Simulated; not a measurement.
# Dielectric response of BeS (110) films, part 2 of 5

Aim: the electronic and static ε of zincblende BeS (110) from films of several thicknesses in a field.

Plane-wave DFT, PBE, built-in PAW (set soft_1); PAW set soft_1 (the session's first sound run).

So far. Step 2 (Relaxing the film, 10 atoms, units 5): The gap is 2.71 eV, with the valence edge 6.52 eV and the conduction edge 3.81 eV under the upper vacuum level.

### Step 3. The relaxed film, single point, 10 atoms, units 5

The film was relaxed beforehand; a single point on the relaxed positions gives its levels and potential.

Contents of input.yaml:

```yaml
crystal:
  lattice:
    - [3.44361002, 0.0, 0.0]
    - [0.0, 4.87, 0.0]
    - [0.0, 0.0, 24.8872200488]
  atoms:
    - { symbol: Be, position: [0.5, 0.5515642048, 0.3770698628] }
    - { symbol: S, position: [0.0, 0.7454588388, 0.3577237938] }
    - { symbol: Be, position: [0.0, -0.017290138, 0.4283201156] }
    - { symbol: S, position: [0.5, 0.2335858184, 0.4305490312] }
    - { symbol: Be, position: [0.5, 0.4850099428, 0.5000000002] }
    - { symbol: S, position: [0.0, 0.7383526109, 0.4999999998] }
    - { symbol: Be, position: [0.0, -0.0172901403, 0.571679884] }
    - { symbol: S, position: [0.5, 0.2335858167, 0.5694509692] }
    - { symbol: Be, position: [0.5, 0.5515642059, 0.6229301374] }
    - { symbol: S, position: [0.0, 0.7454588401, 0.642276206] }
kpoints:
  mp_grid: { grid: [8, 6, 1] }
hamiltonian:
  xc: pbe
  pseudopotentials: { kind: paw, paw: { folder: soft_1 } }
scf:
  occupations: { method: fixed }
  convergence: { dr2_threshold: 1.0e-09 }
efield:
  axis: 3
  dipole_correction: true
  ramp_position: 0.97
  ramp_width: 0.06
output:
  eigenvalues: true
  write_potential: true
  write_density: true
  volumetric_format: npy
```

The run is started by

```sh
$ dft run input.yaml --threads 4 --pin off --max-ram 8192MiB --backend cpu --events-out ev --progress --plain --runs-dir out
```

Numbers of over 12 decimals in the logs are rounded to 6 here.

Log:

```text
[...]
Crystal: 10 atoms, lattice volume = 417.368 Å³
Basis set: ecut = 420 eV, 8097 PW (Γ)
Bands: 30, of which v1, the nominal top of the filled ones, is band 20 counted from 1 (19 counted from 0)
Symmetry: 2 space group operations
k-points: 20 of 48 (time reversal used)
[...]
SCF iter   1: F=—  HF=-4984.696973 eV  |F-HF|=—  |Δ(HF+E_count)|=         —  Δρ=2.79e-2  dr2=4.11e0  ethr=3.10e-3  p=0.000 e·Å  D=1.71e-14 V/Å  ΔV_dip=-0.00 eV  dr2_dipole=7.02e-10  V_vac-E_F(+/−)=8.36/8.36 eV  ⟨swp⟩=7.0  Hψ=3445  notcnv=0  defer=151
[...]
SCF iter  10: F=-4983.525055 eV  HF=-4983.525055 eV  |F-HF|=1.73e-10  |Δ(HF+E_count)|=   4.66e-9  Δρ=3.16e-7  dr2=6.05e-10  ethr=2.50e-12  p=-0.000 e·Å  D=-1.44e-6 V/Å  ΔV_dip=0.00 eV  dr2_dipole=7.76e-11  V_vac-E_F(+/−)=6.52/6.52 eV  ⟨swp⟩=22.9  Hψ=5100  notcnv=0
SCF 1 converged in 10 iterations: F = -4983.525055 eV  dr2 = 6.05e-10
[...]
SCF converged after 10 iterations
Free energy (F): -4983.525055 eV
[...]
Internal energy: -4983.525055 eV  (E = F + TS)
E sigma→0 (E₀):  -4983.525055 eV
Fermi energy:    -2.516200 eV
Dipole field:    D = 0.000007 V/Å  (p = 0.000016 e·Å, saw-weighted, corrected)
Work function:   Φ+ = 6.5219 eV   Φ− = 6.5221 eV
[...]
--- Band table (eV; the first three rows and the last of 20) ---
  k-point 0: bands = [... 16 lower, -2.8814, -2.8496, -2.6733, -2.5162, 1.0567, 2.2472, 2.2576, 2.6895, ... 6 higher]
  k-point 1: bands = [... 16 lower, -2.9910, -2.9272, -2.7452, -2.7002, 1.2309, 2.3590, 2.4130, 2.6563, ... 6 higher]
  k-point 2: bands = [... 16 lower, -3.2800, -3.2736, -3.1005, -2.7165, 1.6459, 2.5165, 2.5436, 2.9507, ... 6 higher]
  k-point 19: bands = [... 16 lower, -3.8621, -3.8557, -3.1155, -2.9021, 1.6330, 2.0679, 3.5240, 3.5368, ... 6 higher]
```

The job ended after 15 s (4 threads of Arm Neoverse N1, shared host; peak memory 0.78 GiB).

The column dr2 measures how far the density is from self-consistency, as an energy; F and HF (Harris–Foulkes) agree once it is small.

This step gave:

```
dipole along the normal : 1.56e-5 e·Å
```

Running mean over 1.722 Å of the planar mean; the ramp of the sawtooth is left out. The electron's electrostatic potential energy less the highest filled level by z:

```
z (Å)  electron's electrostatic potential energy less the highest filled level (eV)
    4                                                                          6.52
    6                                                                          6.51
    8                                                                          3.25
   10                                                                         -3.36
   12                                                                         -2.63
   14                                                                         -2.95
   16                                                                         -1.44
   18                                                                          6.36
   20                                                                          6.52
```

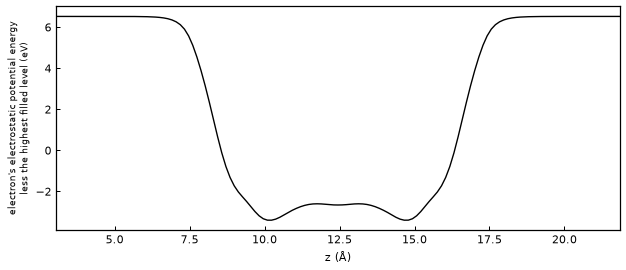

Electron's electrostatic potential energy less the highest filled level, plotted against z.

The gap is 2.71 eV, with the valence edge 6.52 eV and the conduction edge 3.81 eV under the upper vacuum level.

### Step 4. Single point, 10 atoms, units 5, field 0.1 V/Å

A sawtooth potential applies the field, turning back in the middle of the vacuum. With the dipole correction the typed value is the field outside the slab. The induced dipole is small, so the SCF threshold is tight.

Edit input.yaml of step 3 so:

```diff
@@ -23,3 +23,3 @@
   occupations: { method: fixed }
-  convergence: { dr2_threshold: 1.0e-09 }
+  convergence: { dr2_threshold: 1.0e-10 }
 efield:
@@ -27,6 +27,6 @@
   dipole_correction: true
-  ramp_position: 0.97
-  ramp_width: 0.06
+  ramp_position: 0.9537
+  ramp_width: 0.0926
+  amplitude: 0.1
 output:
-  eigenvalues: true
   write_potential: true
```

Log:

```text
[...]
Crystal: 10 atoms, lattice volume = 417.368 Å³
Basis set: ecut = 420 eV, 8097 PW (Γ)
Bands: 30, of which v1, the nominal top of the filled ones, is band 20 counted from 1 (19 counted from 0)
Symmetry: 2 space group operations
k-points: 20 of 48 (time reversal used)
[...]
SCF iter   1: F=—  HF=-4984.700872 eV  |F-HF|=—  |Δ(HF+E_count)|=         —  Δρ=2.79e-2  dr2=4.11e0  ethr=3.10e-3  p=0.082 e·Å  D=3.57e-2 V/Å  ΔV_dip=-0.89 eV  dr2_dipole=7.86e-4  V_vac-E_F(+/−)=8.98/7.68 eV  ⟨swp⟩=7.1  Hψ=3411  notcnv=0  defer=153
[...]
SCF iter  12: F=-4983.528580 eV  HF=-4983.528580 eV  |F-HF|=2.36e-11  |Δ(HF+E_count)|=  5.23e-10  Δρ=6.46e-8  dr2=2.13e-11  ethr=1.00e-12  p=0.070 e·Å  D=3.06e-2 V/Å  ΔV_dip=-0.76 eV  dr2_dipole=1.43e-12  V_vac-E_F(+/−)=7.20/5.77 eV  ⟨swp⟩=23.8  Hψ=4977  notcnv=0
SCF 1 converged in 12 iterations: F = -4983.528580 eV  dr2 = 2.13e-11
[...]
SCF converged after 12 iterations
[...]
Free energy (F): -4983.528580 eV
[...]
Internal energy: -4983.528580 eV  (E = F + TS)
E sigma→0 (E₀):  -4983.528580 eV
Fermi energy:    -2.513660 eV
Dipole field:    D = 0.030562 V/Å  (p = 0.070492 e·Å, saw-weighted, corrected)
Work function:   not extracted (applied field tilts the vacuum); planar V_es + V_field profile in the machine report
[...]
--- Band table (eV; the first three rows and the last of 20) ---
  k-point 0: bands = [... 16 lower, -2.8826, -2.8564, -2.6652, -2.5137, 1.0550, 2.2260, 2.2576, 2.6933, ... 6 higher]
  k-point 1: bands = [... 16 lower, -2.9928, -2.9320, -2.7415, -2.6936, 1.2291, 2.3494, 2.3944, 2.6717, ... 6 higher]
  k-point 2: bands = [... 16 lower, -3.2966, -3.2496, -3.1041, -2.7113, 1.6431, 2.4876, 2.5613, 2.9529, ... 6 higher]
  k-point 19: bands = [... 16 lower, -3.8897, -3.8308, -3.1217, -2.8930, 1.6238, 2.0759, 3.5211, 3.5356, ... 6 higher]
```

Wall time 16 s (4 threads); peak memory 0.76 GiB.

This step gave:

```yaml
gap_on_the_k_mesh: 2.702 eV
dipole_along_the_normal: 0.07049 e·Å
```

The dipole is 0.0705 e·Å, and the gap on the mesh 2.702 eV.

### Step 5. Atoms held, 10 atoms, units 5, field -0.1 V/Å

Edit input.yaml of step 4 so:

```diff
@@ -29,3 +29,3 @@
   ramp_width: 0.0926
-  amplitude: 0.1
+  amplitude: -0.1
 output:
```

Log:

```text
[...]
Crystal: 10 atoms, lattice volume = 417.368 Å³
Basis set: ecut = 420 eV, 8097 PW (Γ)
Bands: 30, of which v1, the nominal top of the filled ones, is band 20 counted from 1 (19 counted from 0)
Symmetry: 2 space group operations
k-points: 20 of 48 (time reversal used)
[...]
k-point 0: bands = [... 16 lower, -2.8826, -2.8564, -2.6652, -2.5137, 1.0550, 2.2260, 2.2576, 2.6933, ... 6 higher]
  k-point 1: bands = [... 16 lower, -2.9928, -2.9320, -2.7415, -2.6936, 1.2291, 2.3494, 2.3944, 2.6717, ... 6 higher]
  k-point 2: bands = [... 16 lower, -3.2966, -3.2496, -3.1041, -2.7113, 1.6431, 2.4876, 2.5613, 2.9529, ... 6 higher]
  k-point 19: bands = [... 16 lower, -3.8897, -3.8308, -3.1217, -2.8930, 1.6238, 2.0759, 3.5211, 3.5356, ... 6 higher]
[key lines of the parts left out:]
SCF converged after 12 iterations
Free energy (F): -4983.528580 eV
Fermi energy:    -2.513660 eV
Dipole field:    D = -0.030562 V/Å  (p = -0.070492 e·Å, saw-weighted, corrected)
```

Run time: 16 s. Hardware: 4 threads; peak memory 0.76 GiB; 63 s of CPU time.

The dipole is -0.0705 e·Å, and the gap on the mesh 2.702 eV.

### Step 6. Response with the atoms held, 10 atoms, units 5

This step: plane-wave DFT, PBE, built-in PAW (set soft_1); response to a field along the normal, atoms held; PAW set soft_1.

The two fields give this film's response with the atoms held: the electronic part.

This step gave:

| Item | Value |
| --- | --- |
| equivalent conductor thickness p/(ε₀AE) | 7.606 Å |
| distance between the outer atoms | 7.082 Å |
| thickness | 8.609 Å |

Local field over the applied field, running mean. From the potentials at -0.1 and 0.1 V/Å; running mean over 1.722 Å, taken twice. Local field over applied field against z:

```
z (Å)  local field over applied field
    5                           0.997
    6                           0.973
    7                           0.843
    8                           0.542
    9                           0.256
   10                           0.173
   11                           0.186
   12                           0.182
   13                           0.183
   14                           0.185
   15                           0.174
   16                           0.279
   17                           0.581
   18                           0.867
   19                           0.979
   20                           0.998
```

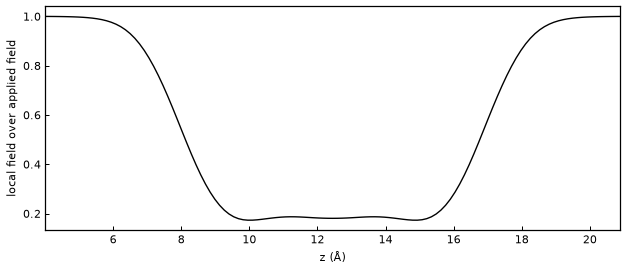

Local field over applied field, plotted against z.

The induced electron density oscillates, so the rows of the table below give means over windows of 1.8 Å about each position, cut where the curve ends. Its maxima inside the range that stand out by 2 % of the span (Å: e/Å³ per V/Å): 8.0: 0.00311, 11.2: 8.3e-4, 12.9: 6.7e-4, 14.7: 0.00100. Its minima: 10.2: -0.00100, 12.0: -6.7e-4, 13.7: -8.3e-4, 16.9: -0.00311.

Electrons, planar mean, per unit field. The induced electron density by z; means over each step:

```
z (Å)  induced electron density (e/Å³ per V/Å)
 4.91                                   1.8e-5
 6.71                                   8.0e-4
 8.51                                  0.00186
10.31                                  -1.9e-4
12.11                                   9.3e-5
13.91                                   3.4e-5
15.71                                  -7.3e-4
17.51                                 -0.00180
19.31                                  -8.4e-5
```

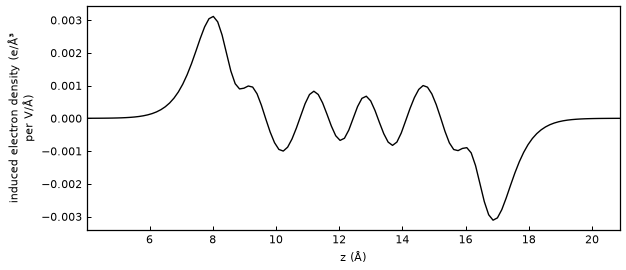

Induced electron density, plotted against z.

By hand: between -0.1 and 0.1 V/Å the dipole changes by 0.1410 e·Å, a slope of 0.7049 e·Å²/V. A perfect conductor of thickness t has p = ε₀AEt, so t = 180.95 × 0.7049 / 16.770 = 7.61 Å (e/ε₀ = 180.95 V·Å, A in Å²).

The induced dipole is that of a conductor 7.61 Å thick.

### Step 7. Relaxing in the field, 10 atoms, field 0.05 V/Å

This step: plane-wave DFT, PBE, built-in PAW (set soft_1); PAW set soft_1.

Now the atoms may follow the field. A weak field makes forces of meV/Å to tens of meV/Å, so the force tolerance is set well below the usual one.

Edit input.yaml of step 5 so:

```diff
@@ -27,5 +27,8 @@
   dipole_correction: true
-  ramp_position: 0.9537
-  ramp_width: 0.0926
-  amplitude: -0.1
+  ramp_position: 0.97
+  ramp_width: 0.06
+  amplitude: 0.05
+relax:
+  f_tol: 0.0006
+  max_steps: 70
 output:
```

Log:

```text
[...]
Crystal: 10 atoms, lattice volume = 417.368 Å³
Basis set: ecut = 420 eV, 8097 PW (Γ), exchange–correlation on 48×72×360 points (8 copies of the dense FFT grid, shifted against one another)
Bands: 30, of which v1, the nominal top of the filled ones, is band 20 counted from 1 (19 counted from 0)
Symmetry: 2 space group operations
k-points: 20 of 48 (time reversal used)
[...]
SCF iter   1: F=—  HF=-4984.697742 eV  |F-HF|=—  |Δ(HF+E_count)|=         —  Δρ=2.79e-2  dr2=4.11e0  ethr=3.10e-3  p=0.041 e·Å  D=1.79e-2 V/Å  ΔV_dip=-0.44 eV  dr2_dipole=1.96e-4  V_vac-E_F(+/−)=8.69/8.00 eV  ⟨swp⟩=7.0  Hψ=3411  notcnv=0  defer=152
[...]
SCF iter  12: F=-4983.525678 eV  HF=-4983.525678 eV  |F-HF|=3.73e-11  |Δ(HF+E_count)|=  5.19e-10  Δρ=7.54e-8  dr2=2.88e-11  ethr=1.00e-12  p=0.035 e·Å  D=1.53e-2 V/Å  ΔV_dip=-0.38 eV  dr2_dipole=3.51e-13  V_vac-E_F(+/−)=6.88/6.13 eV  ⟨swp⟩=8.2  Hψ=3303  notcnv=0
SCF 1 converged in 12 iterations: F = -4983.525678 eV  dr2 = 2.88e-11
[...]
relax step   1: F+E_penalty+E_count = -4983.52567769 eV  Δ(F+E_penalty+E_count) = +0.000e0 eV  max|allowed force component| = 1.729e-2 eV/Å  Δτ_max = 0.0000 Å  (12 SCF iters, accepted)
[...]
SCF iter   7: F=-4983.525726 eV  HF=-4983.525726 eV  |F-HF|=4.82e-11  |Δ(HF+E_count)|=  6.37e-11  Δρ=1.32e-7  dr2=6.10e-11  ethr=1.00e-12  p=0.037 e·Å  D=1.59e-2 V/Å  ΔV_dip=-0.40 eV  dr2_dipole=9.80e-13  V_vac-E_F(+/−)=6.87/6.13 eV  ⟨swp⟩=8.5  Hψ=3381  notcnv=0
SCF 2 converged in 7 iterations: F = -4983.525726 eV  dr2 = 6.10e-11
relax step   2: F+E_penalty+E_count = -4983.52572597 eV  Δ(F+E_penalty+E_count) = -4.827e-5 eV  max|allowed force component| = 8.331e-3 eV/Å  Δτ_max = 0.0017 Å  (7 SCF iters, accepted)
SCF iter   1: F=—  HF=-4983.525724 eV  |F-HF|=—  |Δ(HF+E_count)|=         —  Δρ=6.69e-5  dr2=3.17e-5  ethr=7.25e-7  p=0.037 e·Å  D=1.59e-2 V/Å  ΔV_dip=-0.40 eV  dr2_dipole=6.76e-6  V_vac-E_F(+/−)=6.87/6.13 eV  ⟨swp⟩=3.5  Hψ=1518  notcnv=0  defer=160
[...]
SCF iter   7: F=-4983.525738 eV  HF=-4983.525738 eV  |F-HF|=1.64e-11  |Δ(HF+E_count)|=  2.12e-10  Δρ=5.86e-8  dr2=1.18e-11  ethr=1.00e-12  p=0.038 e·Å  D=1.63e-2 V/Å  ΔV_dip=-0.41 eV  dr2_dipole=4.30e-14  V_vac-E_F(+/−)=6.87/6.14 eV  ⟨swp⟩=8.1  Hψ=3272  notcnv=0
SCF 3 converged in 7 iterations: F = -4983.525738 eV  dr2 = 1.18e-11
relax step   3: F+E_penalty+E_count = -4983.52573809 eV  Δ(F+E_penalty+E_count) = -1.212e-5 eV  max|allowed force component| = 1.829e-3 eV/Å  Δτ_max = 0.0015 Å  (7 SCF iters, accepted)
SCF iter   1: F=—  HF=-4983.525714 eV  |F-HF|=—  |Δ(HF+E_count)|=         —  Δρ=1.26e-5  dr2=6.60e-7  ethr=3.66e-8  p=0.038 e·Å  D=1.63e-2 V/Å  ΔV_dip=-0.41 eV  dr2_dipole=5.81e-10  V_vac-E_F(+/−)=6.87/6.14 eV  ⟨swp⟩=2.4  Hψ=1358  notcnv=0  defer=127
[...]
SCF iter   5: F=-4983.525739 eV  HF=-4983.525739 eV  |F-HF|=2.00e-11  |Δ(HF+E_count)|=  2.69e-10  Δρ=1.41e-7  dr2=6.71e-11  ethr=1.00e-12  p=0.038 e·Å  D=1.63e-2 V/Å  ΔV_dip=-0.41 eV  dr2_dipole=2.83e-12  V_vac-E_F(+/−)=6.87/6.14 eV  ⟨swp⟩=8.2  Hψ=3282  notcnv=0
SCF 4 converged in 5 iterations: F = -4983.525739 eV  dr2 = 6.71e-11
relax step   4: F+E_penalty+E_count = -4983.52573862 eV  Δ(F+E_penalty+E_count) = -5.310e-7 eV  max|allowed force component| = 4.308e-4 eV/Å  Δτ_max = 0.0003 Å  (5 SCF iters, accepted)
NSCF: frozen V_eff on 20 k-points
[...]
SCF converged after 5 iterations
[...]
Free energy (F): -4983.525739 eV
[...]
Internal energy: -4983.525739 eV  (E = F + TS)
E sigma→0 (E₀):  -4983.525739 eV
Fermi energy:    -2.515811 eV
Dipole field:    D = 0.016311 V/Å  (p = 0.037623 e·Å, saw-weighted, corrected)
Work function:   not extracted (applied field tilts the vacuum); planar V_es + V_field profile in the machine report
[...]
--- Forces (eV/Å), atoms counted from 1 ---
  atom   1  Be     0.00000000     0.00014290    -0.00017584
  atom   2  S     -0.00000000     0.00007725    -0.00001203
  atom   3  Be    -0.00000000    -0.00011988     0.00004949
  atom   4  S      0.00000000    -0.00031105     0.00001804
  atom   5  Be    -0.00000000     0.00013211    -0.00025280
  atom   6  S      0.00000000    -0.00002892     0.00043084
  atom   7  Be    -0.00000000     0.00006652     0.00015576
  atom   8  S      0.00000000     0.00021390     0.00002909
  atom   9  Be     0.00000000    -0.00017586    -0.00023791
  atom  10  S     -0.00000000     0.00000448    -0.00000391
  max |Σ_I F_I| component: 1.45e-6 eV/Å
--- Band table (eV; the first three rows and the last of 20) ---
  k-point 0: bands = [... 16 lower, -2.8811, -2.8516, -2.6727, -2.5158, 1.0558, 2.2437, 2.2579, 2.6893, ... 6 higher]
  k-point 1: bands = [... 16 lower, -2.9908, -2.9287, -2.7447, -2.6999, 1.2300, 2.3583, 2.4098, 2.6581, ... 6 higher]
  k-point 2: bands = [... 16 lower, -3.2848, -3.2675, -3.1017, -2.7164, 1.6452, 2.5123, 2.5469, 2.9509, ... 6 higher]
  k-point 19: bands = [... 16 lower, -3.8677, -3.8511, -3.1169, -2.9018, 1.6319, 2.0687, 3.5228, 3.5355, ... 6 higher]
--- Relaxed structure (4 steps of the walk, 4 accepted, 0 SCFs on fresh bases) ---
  F+E_penalty+E_count = -4983.52573862 eV   max|allowed force component| = 4.308e-4 eV/Å
  atoms:
    - { symbol: Be, position: [0.5, 0.551583, 0.377124] }
    - { symbol: S, position: [0, 0.745348, 0.357663] }
    - { symbol: Be, position: [0, -0.017382, 0.428325] }
    - { symbol: S, position: [0.5, 0.233508, 0.430527] }
    - { symbol: Be, position: [0.5, 0.484984, 0.500029] }
    - { symbol: S, position: [0, 0.738310, 0.499956] }
    - { symbol: Be, position: [0, -0.017291, 0.571708] }
    - { symbol: S, position: [0.5, 0.233663, 0.569441] }
    - { symbol: Be, position: [0.5, 0.551631, 0.622977] }
    - { symbol: S, position: [0, 0.745647, 0.642249] }
```

Run time: 36 s. Hardware: 4 threads; peak memory 0.72 GiB.

Hardly anything moved in the relaxation; the energy changed by under 0.2 meV an atom.

Numbers from this step:

```
gap on the k-mesh       : 2.705 eV
dipole along the normal : 0.03762 e·Å
```

The relaxation took 4 steps and lowered the energy by 6.1e-5 eV; the largest force on the free atoms ends at 4.3e-4 eV/Å.

The dipole is 0.0376 e·Å, and the gap on the mesh 2.705 eV.

### Step 8. Relaxing in the field, 10 atoms, field -0.05 V/Å

The opposite sign, again from the field-free geometry; the difference of the two cancels what relaxes without a field.

Edit input.yaml of step 7 so:

```diff
@@ -29,3 +29,3 @@
   ramp_width: 0.06
-  amplitude: 0.05
+  amplitude: -0.05
 relax:
```

Log:

```text
[...]
Crystal: 10 atoms, lattice volume = 417.368 Å³
Basis set: ecut = 420 eV, 8097 PW (Γ), exchange–correlation on 48×72×360 points (8 copies of the dense FFT grid, shifted against one another)
Bands: 30, of which v1, the nominal top of the filled ones, is band 20 counted from 1 (19 counted from 0)
Symmetry: 2 space group operations
k-points: 20 of 48 (time reversal used)
[...]
- { symbol: S, position: [0, 0.745647, 0.357751] }
    - { symbol: Be, position: [0, -0.017291, 0.428292] }
    - { symbol: S, position: [0.5, 0.233663, 0.430559] }
    - { symbol: Be, position: [0.5, 0.484984, 0.499971] }
    - { symbol: S, position: [0, 0.738310, 0.500044] }
    - { symbol: Be, position: [0, -0.017382, 0.571675] }
    - { symbol: S, position: [0.5, 0.233508, 0.569473] }
    - { symbol: Be, position: [0.5, 0.551583, 0.622876] }
    - { symbol: S, position: [0, 0.745348, 0.642337] }
[key lines of the parts left out:]
SCF converged after 5 iterations
Free energy (F): -4983.525739 eV
Fermi energy:    -2.515811 eV
Dipole field:    D = -0.016311 V/Å  (p = -0.037623 e·Å, saw-weighted, corrected)
```

Wall time 35 s (4 threads); peak memory 0.72 GiB; 2.3 min of CPU time.

No atom moved by 0.005 Å in the relaxation.

The relaxation took 4 steps and lowered the energy by 6.1e-5 eV; the largest force on the free atoms ends at 4.3e-4 eV/Å.

The dipole is -0.0376 e·Å, and the gap on the mesh 2.705 eV.

### Step 9. Response with the atoms relaxed, 10 atoms, units 5

This step: plane-wave DFT, PBE, built-in PAW (set soft_1); response to a field along the normal, atoms relaxed; PAW set soft_1.

The two relaxed runs give the static response.

Numbers from this step:

```
equivalent conductor thickness p/(ε₀AE) : 8.119 Å
distance between the outer atoms        : 7.083 Å
```

Local field over the applied field, running mean. From the potentials at -0.05 and 0.05 V/Å; running mean over 1.722 Å, taken twice. Local field over applied field against z:

```
z (Å)  local field over applied field
    5                           0.997
    6                           0.969
    7                           0.808
    8                           0.550
    9                           0.234
   10                          0.0558
   11                           0.116
   12                           0.167
   13                           0.163
   14                           0.104
   15                          0.0579
   16                           0.273
   17                           0.585
   18                           0.831
   19                           0.976
   20                           0.998
```

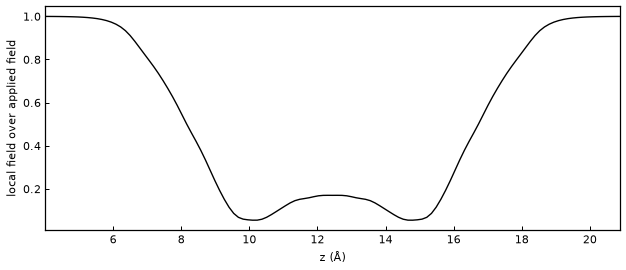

Local field over applied field, plotted against z.

The induced dipole is that of a conductor 8.12 Å thick.

[end of part 2 of 5]

[Logs are printed without paths, hosts, clocks, repeated set-up lines and the standing remarks that a program may print on its own settings, such as how far it seeks lower states.]

[Hosts, paths, dates, database ids (printed as entryN), source tags and the programs' standing remarks are cut or masked in the printed files.]

[Maps of the electrostatic potential energy from the program leave out the sawtooth potential of an applied field or a dipole correction, so their vacuum need not be flat; planar profiles and work functions include it.]
